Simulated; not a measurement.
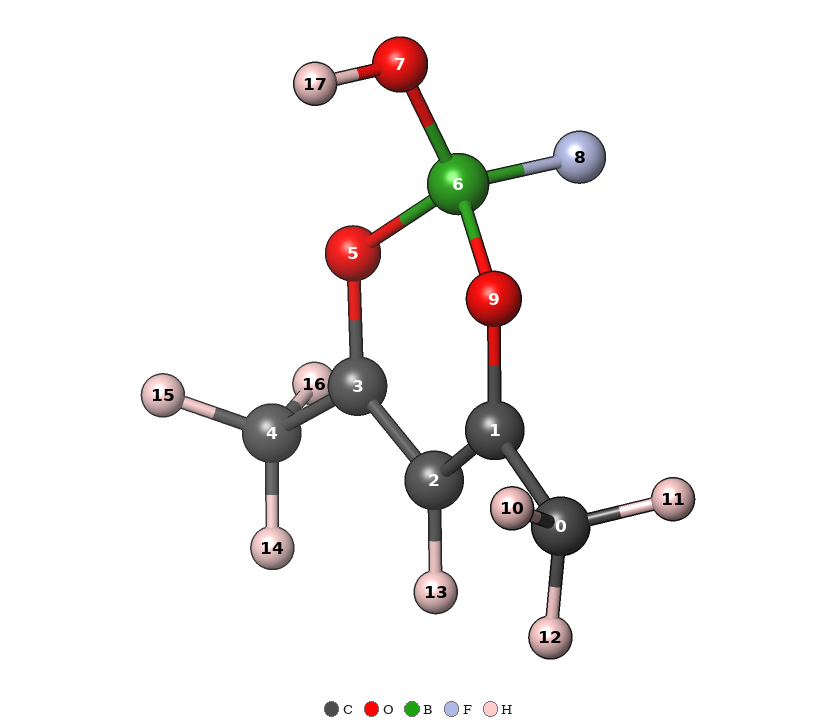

Starting geometry of the run. Atoms are numbered from 0, in the order of the input.

Input file:

```yaml
crystal:
  periodic: [false, false, false]
  atoms:
    - {symbol: C, position_ang: [1.646985, -1.885049, -0.957562]}
    - {symbol: C, position_ang: [0.867465, -0.799108, -0.308502]}
    - {symbol: C, position_ang: [-0.210737, -0.182905, -0.930865]}
    - {symbol: C, position_ang: [-0.996689, 0.685520, -0.183986]}
    - {symbol: C, position_ang: [-2.276950, 1.240050, -0.695551]}
    - {symbol: O, position_ang: [-0.681418, 1.030373, 1.005297]}
    - {symbol: B, position_ang: [0.726865, 0.784922, 1.566652]}
    - {symbol: O, position_ang: [0.705161, 0.641519, 2.948986]}
    - {symbol: F, position_ang: [1.515849, 1.812611, 1.133867]}
    - {symbol: O, position_ang: [1.230333, -0.491739, 0.877537]}
    - {symbol: H, position_ang: [1.664465, -2.759294, -0.303054]}
    - {symbol: H, position_ang: [2.681939, -1.553473, -1.075522]}
    - {symbol: H, position_ang: [1.239025, -2.158131, -1.928770]}
    - {symbol: H, position_ang: [-0.501974, -0.464748, -1.930797]}
    - {symbol: H, position_ang: [-2.533592, 0.841867, -1.675243]}
    - {symbol: H, position_ang: [-3.076490, 1.021182, 0.015540]}
    - {symbol: H, position_ang: [-2.190459, 2.328199, -0.754279]}
    - {symbol: H, position_ang: [0.152720, -0.080296, 3.247848]}
basis:
  gaussian: {orbitals: "6-31G*"}
hamiltonian: {xc: {name: revPBE}}
md: {timestep: 0.5 fs, n_steps: 20, ensemble: nvt_langevin, temperature: 700, initial_velocities: maxwell_boltzmann, friction: 0.01, seed: 978}
```

It was started with:

```sh
dft run in.yaml --threads 4 --pin off --events-out ev --progress --plain --max-ram 63488MiB --backend cpu
```

What the program printed (its end):

```
mean field -14848.66453246 eV, -545.6783567817 hartree, gradient 1.5e-5 eV, S^2 0.000000; 1 other end points of the search recorded, 0 dependent functions left out
the calculation of the forces begins
reference -14848.66456850 eV, -545.6783581061 hartree; 38, 38 occupied and 128, 128 virtual orbitals, 1849 factors
md step    20: t =    10.00 fs  T =   437.0 K  F+E_penalty+E_count = -14848.66453246 eV  E_kin = 1.016762 eV  (56 SCF iters)
Total energy: -14848.66456850 eV, -545.6783581061 hartree
Atom 0 at     1.537197    -1.850235    -0.962728 Å, force     2.280148    -2.815124    -0.482669 eV/Å
Atom 1 at     0.785149    -0.863778    -0.251903 Å, force     0.320573     1.724581    -0.610327 eV/Å
Atom 2 at    -0.167653    -0.156407    -0.995399 Å, force    -0.905455     0.957228     1.287314 eV/Å
Atom 3 at    -0.946879     0.763005    -0.248197 Å, force    -0.664796    -0.467970     0.176232 eV/Å
Atom 4 at    -2.317714     1.266865    -0.784861 Å, force     2.961492     0.851646    -0.976279 eV/Å
Atom 5 at    -0.642961     1.034161     1.017120 Å, force    -1.359124     0.297545    -1.336101 eV/Å
Atom 6 at     0.727000     0.751589     1.580400 Å, force     1.312245     1.080152    -0.745355 eV/Å
Atom 7 at     0.801936     0.629622     2.935219 Å, force    -0.399626    -0.102158     1.817937 eV/Å
Atom 8 at     1.575966     1.787193     1.213578 Å, force     0.270112     0.089340    -0.942419 eV/Å
Atom 9 at     1.188239    -0.557863     0.941885 Å, force    -0.122389    -0.628434    -0.340533 eV/Å
Atom 10 at     1.719428    -2.747159    -0.337578 Å, force    -0.075694    -0.026370     0.054236 eV/Å
Atom 11 at     2.576970    -1.523050    -1.206473 Å, force    -0.319858     0.317331     0.217908 eV/Å
Atom 12 at     1.122686    -2.201286    -1.903788 Å, force    -0.488570     0.023076    -0.350892 eV/Å
Atom 13 at    -0.417229    -0.458907    -2.008199 Å, force    -0.096113     0.074477    -0.085381 eV/Å
Atom 14 at    -2.431281     0.923500    -1.834420 Å, force    -0.289158    -0.063920     0.441539 eV/Å
Atom 15 at    -3.043795     0.915991    -0.112488 Å, force    -1.621592    -0.590434     0.953571 eV/Å
Atom 16 at    -2.310694     2.376791    -0.796756 Å, force    -0.158156    -0.160714     0.153249 eV/Å
Atom 17 at    -0.004825     0.188802     3.204334 Å, force    -0.644040    -0.560253     0.767968 eV/Å
Dipole moment:    -0.758507    -0.665293    -0.962002 e Å
```

The calculation finished and met its thresholds.

Run time: the calculation behind this (18 atoms in its input) took 43 s of wall time on 4 threads of AMD EPYC 7R13. The host was shared, and the program was a development build.
